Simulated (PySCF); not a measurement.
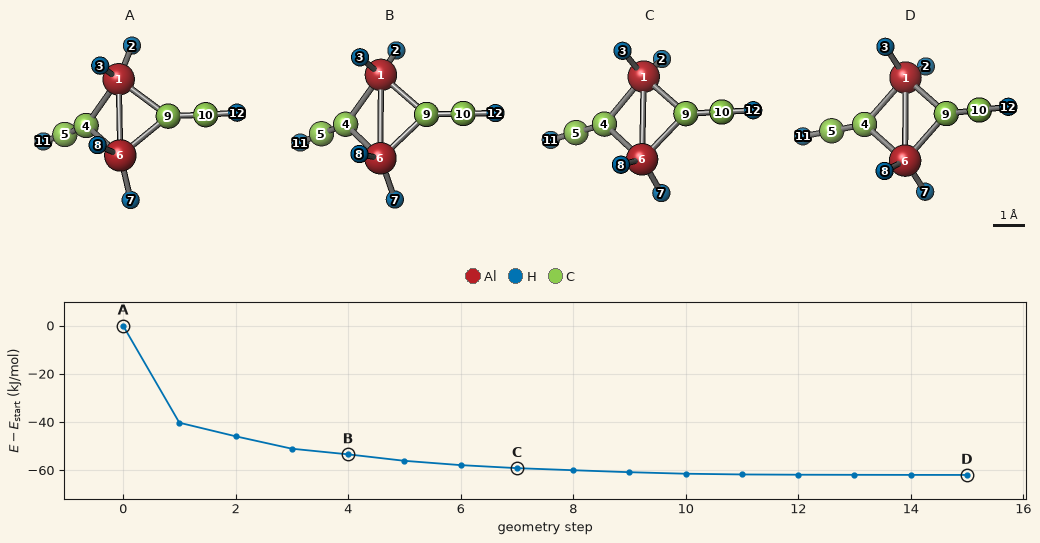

Frames of a relaxation of C$_{4}$H$_{6}$Al$_{2}$, marked on the history of the run. The picture is a ball-and-stick view, seen at a tilt.

The start comes from GFN2-xTB. Its atoms were then displaced at random by about 0.03 Å.

All numbers below come from PySCF 2.14.0, density-fitted response routines, PBE0-D3(BJ)/def2-SVP geometry optimisation, gas phase. 

### What happens along the run?

After 15 geometry steps the energy has fallen by 61.9 kJ/mol. The atom that moves furthest after the best rigid fit is H7 (1.14 Å). Largest moves by element: H 1.14 Å, C 0.68 Å, Al 0.48 Å. Among the contacts that change: Al1–Al6 2.586 → 2.834 Å, Al1–H3 1.436 → 1.584 Å, Al1–H2 1.638 → 1.586 Å, Al6–H7 1.540 → 1.584 Å. Bond angles that change, for instance: Al1–Al6–H7 151.7° → 117.2°, H2–Al1–Al6 144.7° → 117.1°, Al1–Al6–H8 89.5° → 116.1°. From step 0 to 4: H7 moves most (0.42 Å), energy −53.4 kJ/mol. From step 4 to 7: H7 moves most (0.48 Å), energy −5.72 kJ/mol. From step 7 to 15: H atoms move most (0.46 Å), energy −2.82 kJ/mol.

Run time: the PBE0-D3(BJ)/def2-SVP geometry optimisation behind this (12 atoms in its input) took 89 s (wall time) on one thread of Arm Neoverse V2, with a peak memory of 0.46 GiB. The host was shared with other jobs.
